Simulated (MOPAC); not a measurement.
**Geometry relaxation of SiH$_{3}$O$_{2}$F (part 1 of 2)**

- system: SiH$_{3}$O$_{2}$F
- method: AM1, closed shell (MOPAC 23.2.5)

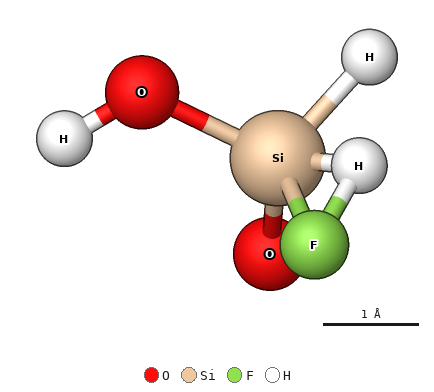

**Figure 1.** The structure as given in the input (ball-and-stick view, seen at a tilt).

## Summary

```csv
quantity,value
outcome,converged
heat of formation,−205.59 kcal/mol
basis functions,19
largest force,0.004 eV/Å
HOMO,−9.98 eV
LUMO,1.44 eV
dipole moment,4.93 D
hardware,"1 thread of Intel Xeon @ 2.50GHz (Skylake/Cascade Lake), 192 GiB of memory available, shared host"
peak memory,0.12 GiB
```

## Notes

MOPAC's energies along a path are heats of formation.

## Input (run.mop)
```
am1 cycles=200 gnorm=0.2 aux(precision=6) t=10m threads=1
FH3O2Si optimise

O -0.197480 1 0.523170 1 -1.237970 1
Si -0.174810 1 -0.299870 1 0.153800 1
O 1.309580 1 -0.280980 1 0.758090 1
F -1.193970 1 0.465020 1 1.143270 1
H -1.113093 1 -0.546399 1 0.572286 1
H -0.578180 1 -1.679360 1 0.094580 1
H 1.853780 1 0.502870 1 0.740790 1
```

Launched with:
```bash
mopac run.mop
```

## What the program printed
```
MOPAC v23.2.5
AM1 CALCULATION RESULTS

 *  AM1        - The AM1 Hamiltonian to be used
 *  THREADS=1  - MULTI-THREADING NOT USED
 *  CYCLES=    - DO A MAXIMUM OF 200 STEPS
 *  GNORM      - EXIT WHEN GRADIENT NORM DROPS BELOW 0.200
 *  AUX        - OUTPUT AUXILIARY INFORMATION
am1 cycles=200 gnorm=0.2 aux(precision=6) t=10m threads=1
 FH3O2Si optimise

   ATOM   CHEMICAL          X               Y               Z
  NUMBER   SYMBOL      (ANGSTROMS)     (ANGSTROMS)     (ANGSTROMS)

     1       O         -0.19748000  *   0.52317000  *  -1.23797000  *
     2      Si         -0.17481000  *  -0.29987000  *   0.15380000  *
     3       O          1.30958000  *  -0.28098000  *   0.75809000  *
     4       F         -1.19397000  *   0.46502000  *   1.14327000  *
     5       H         -1.11309300  *  -0.54639900  *   0.57228600  *
     6       H         -0.57818000  *  -1.67936000  *   0.09458000  *
     7       H          1.85378000  *   0.50287000  *   0.74079000  *

          CARTESIAN COORDINATES

    NO.       ATOM           X           Y           Z

     1         O         -0.1975      0.5232     -1.2380
     2        Si         -0.1748     -0.2999      0.1538
     3         O          1.3096     -0.2810      0.7581
     4         F         -1.1940      0.4650      1.1433
     5         H         -1.1131     -0.5464      0.5723
     6         H         -0.5782     -1.6794      0.0946
     7         H          1.8538      0.5029      0.7408

           Empirical Formula: H3 O2 Si F  =     7 atoms

      MOLECULAR POINT GROUP   :   C1

      RHF CALCULATION, NO. OF DOUBLY OCCUPIED LEVELS = 13

          Geometry optimization using EF

          DIAGONAL MATRIX USED AS START HESSIAN
```

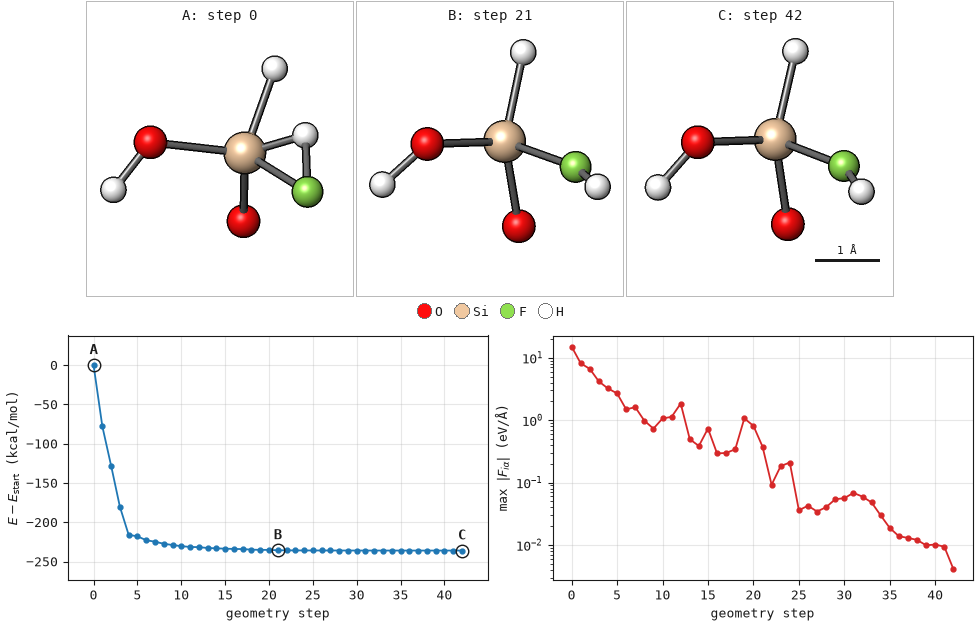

**Figure 2.** Frames of the relaxation (ball-and-stick view, seen at a tilt) above the curves, on which the letters mark them (steps are counted from 0).

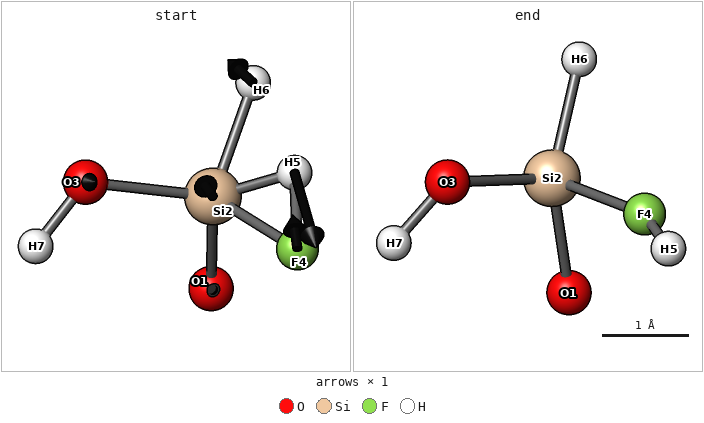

**Figure 3.** Before (left) and after (right) the relaxation, at one scale (ball-and-stick view, seen at a tilt). The black arrows give the displacements, at true length. H5 moves most after the best rigid fit: 1.43 Å. Largest moves by element: H 1.43 Å, Si 0.55 Å, F 0.52 Å, O 0.24 Å. Among the contacts that change: Si2–H5 1.057 → 2.509 Å, F4–H5 1.164 → 0.822 Å, Si2–O3 1.603 → 1.760 Å, Si2–F4 1.613 → 1.729 Å. New bonds form: F4–H5 (1.16 → 0.82 Å). Bonds break: Si2–H5 (1.06 → 2.51 Å). Among the angles that change: Si2–F4–H5 40.8° → 157.8°, O3–Si2–F4 110.4° → 83.5°, O1–Si2–H6 116.7° → 133.0°. Over 42 geometry steps the energy falls by 236.0 kcal/mol. The largest force component goes from 15 to 0.0041 eV/Å. (Atoms are counted from 1 in the order of the input.)

```
 CYCLE:     1 TIME:   0.004 TIME LEFT: 10.00M  GRAD.:   634.681 HEAT:  30.40248
 CYCLE:     2 TIME:   0.004 TIME LEFT: 10.00M  GRAD.:   313.666 HEAT: -47.45397
 CYCLE:     3 TIME:   0.000 TIME LEFT: 10.00M  GRAD.:   258.300 HEAT: -97.57089
 CYCLE:     4 TIME:   0.004 TIME LEFT: 10.00M  GRAD.:   224.033 HEAT: -149.8034
 CYCLE:     5 TIME:   0.000 TIME LEFT: 10.00M  GRAD.:   142.147 HEAT: -185.5759
 CYCLE:     6 TIME:   0.004 TIME LEFT: 10.00M  GRAD.:   135.786 HEAT: -187.4620
 CYCLE:     7 TIME:   0.004 TIME LEFT: 10.00M  GRAD.:    77.402 HEAT: -192.4473
 CYCLE:     8 TIME:   0.000 TIME LEFT: 10.00M  GRAD.:    90.773 HEAT: -194.3099
 CYCLE:     9 TIME:   0.004 TIME LEFT: 10.00M  GRAD.:    52.225 HEAT: -196.9553
 CYCLE:    10 TIME:   0.004 TIME LEFT: 10.00M  GRAD.:    40.660 HEAT: -198.5297
 CYCLE:    11 TIME:   0.000 TIME LEFT: 10.00M  GRAD.:    45.215 HEAT: -199.9856
 CYCLE:    12 TIME:   0.004 TIME LEFT: 10.00M  GRAD.:    40.741 HEAT: -200.9777
 CYCLE:    13 TIME:   0.000 TIME LEFT: 10.00M  GRAD.:    79.359 HEAT: -201.2677
 CYCLE:    14 TIME:   0.008 TIME LEFT: 10.00M  GRAD.:    20.299 HEAT: -202.3171
 CYCLE:    15 TIME:   0.000 TIME LEFT: 10.00M  GRAD.:    15.783 HEAT: -202.7673
 CYCLE:    16 TIME:   0.004 TIME LEFT: 10.00M  GRAD.:    36.492 HEAT: -203.1851
 CYCLE:    17 TIME:   0.000 TIME LEFT: 10.00M  GRAD.:    14.553 HEAT: -203.5501
 CYCLE:    18 TIME:   0.004 TIME LEFT: 10.00M  GRAD.:    16.265 HEAT: -203.7106
 CYCLE:    19 TIME:   0.004 TIME LEFT: 10.00M  GRAD.:    16.912 HEAT: -204.4423
 CYCLE:    20 TIME:   0.000 TIME LEFT: 10.00M  GRAD.:    42.945 HEAT: -204.7197
 CYCLE:    21 TIME:   0.004 TIME LEFT: 10.00M  GRAD.:    43.018 HEAT: -204.7476
 CYCLE:    22 TIME:   0.000 TIME LEFT: 10.00M  GRAD.:    15.815 HEAT: -205.2481
 CYCLE:    23 TIME:   0.004 TIME LEFT: 10.00M  GRAD.:     5.348 HEAT: -205.3280
 CYCLE:    24 TIME:   0.000 TIME LEFT: 10.00M  GRAD.:     7.526 HEAT: -205.4241
 CYCLE:    25 TIME:   0.004 TIME LEFT: 10.00M  GRAD.:     8.686 HEAT: -205.4789
 CYCLE:    26 TIME:   0.000 TIME LEFT: 10.00M  GRAD.:     2.061 HEAT: -205.4971
 CYCLE:    27 TIME:   0.004 TIME LEFT: 10.00M  GRAD.:     2.045 HEAT: -205.5040
 CYCLE:    28 TIME:   0.004 TIME LEFT: 10.00M  GRAD.:     2.103 HEAT: -205.5180
 CYCLE:    29 TIME:   0.000 TIME LEFT: 10.00M  GRAD.:     2.184 HEAT: -205.5284
 CYCLE:    30 TIME:   0.004 TIME LEFT: 10.00M  GRAD.:     2.580 HEAT: -205.5440
 CYCLE:    31 TIME:   0.000 TIME LEFT: 10.00M  GRAD.:     3.075 HEAT: -205.5622
 CYCLE:    32 TIME:   0.004 TIME LEFT: 10.00M  GRAD.:     3.429 HEAT: -205.5789
 CYCLE:    33 TIME:   0.000 TIME LEFT: 10.00M  GRAD.:     2.176 HEAT: -205.5866
 CYCLE:    34 TIME:   0.004 TIME LEFT: 10.00M  GRAD.:     1.706 HEAT: -205.5883
 CYCLE:    35 TIME:   0.000 TIME LEFT: 10.00M  GRAD.:     1.314 HEAT: -205.5901
 CYCLE:    36 TIME:   0.004 TIME LEFT: 10.00M  GRAD.:     0.901 HEAT: -205.5911
 CYCLE:    37 TIME:   0.000 TIME LEFT: 10.00M  GRAD.:     0.638 HEAT: -205.5926
 CYCLE:    38 TIME:   0.004 TIME LEFT: 10.00M  GRAD.:     0.581 HEAT: -205.5931
 CYCLE:    39 TIME:   0.004 TIME LEFT: 10.00M  GRAD.:     0.419 HEAT: -205.5936
 CYCLE:    40 TIME:   0.004 TIME LEFT: 10.00M  GRAD.:     0.378 HEAT: -205.5939
 CYCLE:    41 TIME:   0.000 TIME LEFT: 10.00M  GRAD.:     0.393 HEAT: -205.5944
 CYCLE:    42 TIME:   0.004 TIME LEFT: 10.00M  GRAD.:     0.329 HEAT: -205.5946
 CYCLE:    43 TIME:   0.004 TIME LEFT: 10.00M  GRAD.:     0.186 HEAT: -205.5947

     GRADIENT =  0.18608 IS LESS THAN CUTOFF =  0.20000

 -------------------------------------------------------------------------------
 am1 cycles=200 gnorm=0.2 aux(precision=6) t=10m threads=1
 FH3O2Si optimise

     GEOMETRY OPTIMISED USING EIGENVECTOR FOLLOWING (EF).
     SCF FIELD WAS ACHIEVED

                              AM1 CALCULATION

          FINAL HEAT OF FORMATION =       -205.59473 KCAL/MOL =    -860.20833 KJ/MOL

          COSMO AREA              =        100.20 SQUARE ANGSTROMS
          COSMO VOLUME            =         86.24 CUBIC ANGSTROMS

          GRADIENT NORM           =          0.18608          =       0.07033 PER ATOM
          IONIZATION POTENTIAL    =          9.981814 EV
          HOMO LUMO ENERGIES (EV) =         -9.982  1.444
          NO. OF FILLED LEVELS    =         13
          MOLECULAR WEIGHT        =         82.1064         POINT GROUP:  C1

          MOLECULAR DIMENSIONS (Angstroms)

            Atom       Atom       Distance
            H     7    H     6     3.37427
            O     1    H     5     3.07905
            O     3    O     1     2.16419

          SCF CALCULATIONS        =         47

          WALL-CLOCK TIME         =      0.113 SECONDS
          COMPUTATION TIME        =      0.071 SECONDS

   ATOM   CHEMICAL          X               Y               Z
  NUMBER   SYMBOL      (ANGSTROMS)     (ANGSTROMS)     (ANGSTROMS)

     1       O         -0.31234891  *   0.68462243  *  -1.24988011  *
     2      Si         -0.06500626  *  -0.46317899  *  -0.16140387  *
     3       O          1.19628560  *  -0.18014620  *   1.03312756  *
     4       F         -1.09922639  *   0.17865789  *   1.06619643  *
     5       H         -1.35492940  *   0.69515723  *   1.65170970  *
     6       H         -0.37635806  *  -1.86916689  *  -0.12912605  *
     7       H          1.81187991  *   0.51145459  *   0.83522504  *

                             CARTESIAN COORDINATES

   1    O       -0.312348909     0.684622430    -1.249880109
   2   Si       -0.065006264    -0.463178990    -0.161403873
   3    O        1.196285597    -0.180146203     1.033127556
   4    F       -1.099226392     0.178657893     1.066196430
   5    H       -1.354929400     0.695157228     1.651709698
   6    H       -0.376358056    -1.869166888    -0.129126049
   7    H        1.811879910     0.511454589     0.835225040

           Empirical Formula: H3 O2 Si F  =     7 atoms

      MOLECULAR POINT GROUP   :   C1

                  EIGENVALUES
 -55.44793 -35.25221 -32.05990 -23.68781 -18.79419 -18.58173 -17.12903 -14.43461
 -13.55140 -12.42017 -11.40483 -10.38779  -9.98181   1.44405   1.69761   2.29476
   3.97675   4.19478   6.35694

              NET ATOMIC CHARGES AND DIPOLE CONTRIBUTIONS

  ATOM NO.   TYPE          CHARGE      No. of ELECS.   s-Pop       p-Pop
    1          O          -0.816889        6.8169     1.93387     4.88302
    2         Si           1.356210        2.6438     0.82331     1.82048
    3          O          -0.706724        6.7067     1.85711     4.84962
    4          F          -0.137833        7.1378     1.75842     5.37941
    5          H           0.374682        0.6253     0.62532
    6          H          -0.296896        1.2969     1.29690
    7          H           0.227449        0.7726     0.77255
 DIPOLE           X         Y         Z       TOTAL
 POINT-CHG.    -2.453    -0.735     3.709     4.507
 HYBRID         0.197     0.537     0.668     0.880
 SUM           -2.257    -0.198     4.377     4.929

          ATOMIC ORBITAL ELECTRON POPULATIONS

     Atom    s        px        py        pz
    1  O   1.93387   1.72473   1.51067   1.64762
    2 Si   0.82331   0.56554   0.69770   0.55724
    3  O   1.85711   1.55601   1.59530   1.69830
    4  F   1.75842   1.90074   1.78459   1.69408
    5  H   0.62532
    6  H   1.29690
    7  H   0.77255

 *                    *
 * JOB ENDED NORMALLY *
 *                    *

 TOTAL JOB TIME:             0.12 SECONDS

 == MOPAC DONE ==
```

## Trajectory as extended XYZ (Å, eV, eV/Å), 43 frames, from step=0 to step=42
```
7
Properties=species:S:1:pos:R:3:forces:R:3 step=0 energy=1.31838
O    -0.1975    0.5232   -1.2380   -0.3696  -0.0952   0.3629
Si   -0.1748   -0.2999    0.1538   14.6225   3.6887 -13.5219
O     1.3096   -0.2810    0.7581    4.6372   0.0763   2.6539
F    -1.1940    0.4650    1.1433   -2.9030   1.8927   3.0714
H    -1.1131   -0.5464    0.5723  -15.1248  -4.4442   6.8133
H    -0.5782   -1.6794    0.0946   -0.8278  -0.9538   0.6243
H     1.8538    0.5029    0.7408   -0.0346  -0.1645  -0.0039
7
Properties=species:S:1:pos:R:3:forces:R:3 step=1 energy=-2.05780
O    -0.2232    0.5010   -1.2222   -0.6661   3.0480  -4.6691
Si   -0.1067   -0.2820    0.0588    4.3612  -0.1112  -2.7273
O     1.3189   -0.2957    0.7967    4.2775   0.2469   2.6556
F    -1.2319    0.4889    1.1895    0.4845  -2.2212  -1.1971
H    -1.2235   -0.5818    0.6406   -8.1590  -0.8728   5.1957
H    -0.5924   -1.6887    0.1093   -0.4749   0.1019   0.5801
H     1.8492    0.4966    0.7419    0.1769  -0.1917   0.1621
7
Properties=species:S:1:pos:R:3:forces:R:3 step=2 energy=-4.23107
O    -0.2731    0.5614   -1.3461    0.2047  -1.2101   2.4262
Si   -0.0687   -0.2923    0.0649    0.5725   2.0037  -6.6536
O     1.3672   -0.3183    0.8685    2.2558   0.0094   1.7705
F    -1.2351    0.4707    1.1887    0.2336  -4.2563  -1.8537
H    -1.3800   -0.5904    0.7904   -4.0258   2.7937   3.8414
H    -0.6160   -1.6830    0.1380    0.0361   0.3347   0.2865
H     1.8488    0.4819    0.7421    0.7231   0.3249   0.1827
7
Properties=species:S:1:pos:R:3:forces:R:3 step=3 energy=-6.49609
O    -0.3213    0.5641   -1.3257   -0.4580   1.9136  -2.5431
Si   -0.0908   -0.2509   -0.0436    4.0975  -3.2321   2.0017
O     1.4460   -0.3361    0.9848   -2.4261   0.6093  -1.5348
F    -1.1952    0.4014    1.1236   -1.4327  -4.1774  -0.4310
H    -1.5495   -0.4706    1.0423   -1.0209   3.9875   2.4231
H    -0.6423   -1.6534    0.2020    0.4612   0.8015  -0.2799
H     1.8659    0.4752    0.7373    0.7790   0.0977   0.3640
7
Properties=species:S:1:pos:R:3:forces:R:3 step=4 energy=-8.04733
O    -0.3564    0.6050   -1.3520    0.3214   0.0387   0.3131
Si   -0.0040   -0.2749   -0.0602   -0.2902  -1.0505  -0.0660
O     1.4318   -0.3368    0.9856   -0.9199   0.8145  -0.8300
F    -1.2180    0.3176    1.0721    2.9104   1.8454  -1.6966
H    -1.7218   -0.1966    1.3813   -3.2280  -1.7262   2.2584
H    -0.6624   -1.5908    0.2373    0.6107   0.2277  -0.4052
H     1.8958    0.4691    0.7758    0.5957  -0.1496   0.4263
7
Properties=species:S:1:pos:R:3:forces:R:3 step=5 energy=-8.12912
O    -0.3613    0.6166   -1.3276    0.4455  -0.2596   0.5911
Si    0.0006   -0.2999   -0.0490   -0.5613  -0.4135  -1.5736
O     1.4117   -0.3205    0.9694   -0.1924   0.4001  -0.0551
F    -1.1900    0.3218    1.0317   -2.6539  -2.1838   2.3584
H    -1.7854   -0.2022    1.4581    1.9453   2.6922  -1.3094
H    -0.6564   -1.5811    0.2251    0.4443  -0.3203  -0.2685
H     1.9065    0.4673    0.7946    0.5725   0.0848   0.2571
7
Properties=species:S:1:pos:R:3:forces:R:3 step=6 energy=-8.34531
O    -0.3405    0.6209   -1.3398    0.2602  -0.0808   0.2591
Si   -0.0129   -0.3302   -0.0921   -0.0855   0.5664   0.3972
O     1.4092   -0.2935    0.9756   -1.4945  -0.6766  -0.4096
F    -1.1952    0.3177    1.0783   -0.5707  -1.4619   0.3948
H    -1.7888   -0.1461    1.4847    0.8273   1.4632  -0.3912
H    -0.6463   -1.5803    0.2006    0.2003  -0.7234  -0.1924
H     1.9213    0.4642    0.8416    0.8629   0.9131  -0.0579
7
Properties=species:S:1:pos:R:3:forces:R:3 step=7 energy=-8.42607
O    -0.3174    0.6055   -1.3480   -0.0162   0.6540  -0.5569
Si   -0.0128   -0.3132   -0.0987   -0.7619  -0.7283   1.1432
O     1.3818   -0.2972    0.9568    0.7320   1.5880  -0.1646
F    -1.2004    0.2954    1.1037    1.6175   0.0226  -1.2543
H    -1.7908   -0.0705    1.5202   -1.1106  -0.0816   0.9451
H    -0.6364   -1.6148    0.1746    0.4107  -0.0741  -0.2616
H     1.9526    0.5056    0.8644   -0.8714  -1.3807   0.1493
7
Properties=species:S:1:pos:R:3:forces:R:3 step=8 energy=-8.54079
O    -0.3102    0.6076   -1.3467   -0.0157   0.6318  -0.5078
Si   -0.0146   -0.3169   -0.0975   -0.9832  -0.8588   0.9581
O     1.3790   -0.2790    0.9483   -0.0002   0.2440   0.1797
F    -1.1967    0.2775    1.0966   -0.0784  -0.6147   0.0947
H    -1.8210   -0.0030    1.5821    0.6520   0.6501  -0.4222
H    -0.6322   -1.6357    0.1491    0.5020   0.0703  -0.2382
H     1.9543    0.4753    0.8808   -0.0765  -0.1226  -0.0644
7
Properties=species:S:1:pos:R:3:forces:R:3 step=9 energy=-8.60906
O    -0.2948    0.6172   -1.3505    0.0639   0.1221   0.1583
Si   -0.0318   -0.3383   -0.0951   -0.6120   0.0615   0.2103
O     1.3680   -0.2558    0.9485   -0.5627  -0.4872   0.2631
F    -1.1851    0.2706    1.1061   -0.2175  -0.6193   0.1250
H    -1.8249    0.0432    1.5988    0.7334   0.5932  -0.4552
H    -0.6108   -1.6579    0.1004    0.3210  -0.1440  -0.0923
H     1.9598    0.4636    0.8732    0.2738   0.4739  -0.2092
7
Properties=species:S:1:pos:R:3:forces:R:3 step=10 energy=-8.67220
O    -0.2739    0.6255   -1.3514    0.0388  -0.1162   0.4715
Si   -0.0552   -0.3550   -0.0949   -0.0582   0.3739  -0.2600
O     1.3451   -0.2328    0.9563   -0.4457  -0.2858   0.2121
F    -1.1653    0.2557    1.1154   -0.7551  -0.5189   0.4724
H    -1.8236    0.1115    1.6221    1.0659   0.5159  -0.6775
H    -0.5781   -1.6964    0.0416    0.1917  -0.1501   0.0128
H     1.9711    0.4621    0.8395   -0.0374   0.1812  -0.2313
7
Properties=species:S:1:pos:R:3:forces:R:3 step=11 energy=-8.71522
O    -0.2432    0.6335   -1.3380   -0.0830  -0.1929   0.5469
Si   -0.0873   -0.3710   -0.0856    0.6695   0.0084  -1.1335
O     1.3075   -0.2003    0.9646   -0.2063  -0.1599   0.2656
F    -1.1402    0.2419    1.1233    0.1841  -0.1457  -0.2529
H    -1.7876    0.1772    1.6117   -0.4814   0.2944   0.5927
H    -0.5270   -1.7591   -0.0354    0.0981   0.1648   0.1433
H     1.9721    0.4422    0.7578   -0.1810   0.0309  -0.1621
7
Properties=species:S:1:pos:R:3:forces:R:3 step=12 energy=-8.72779
O    -0.2286    0.6436   -1.3270   -0.1359  -0.1034   0.3654
Si   -0.0962   -0.3890   -0.1008    0.7739  -0.1280  -0.6694
O     1.2800   -0.1785    0.9840    0.3459   0.4187  -0.2433
F    -1.1272    0.2206    1.1246   -1.8478   0.0468   1.3525
H    -1.7825    0.2792    1.6649    1.6220   0.0847  -1.1418
H    -0.4937   -1.7918   -0.0736    0.0498   0.2345   0.1391
H     1.9753    0.4326    0.6959   -0.8079  -0.5533   0.1976
```
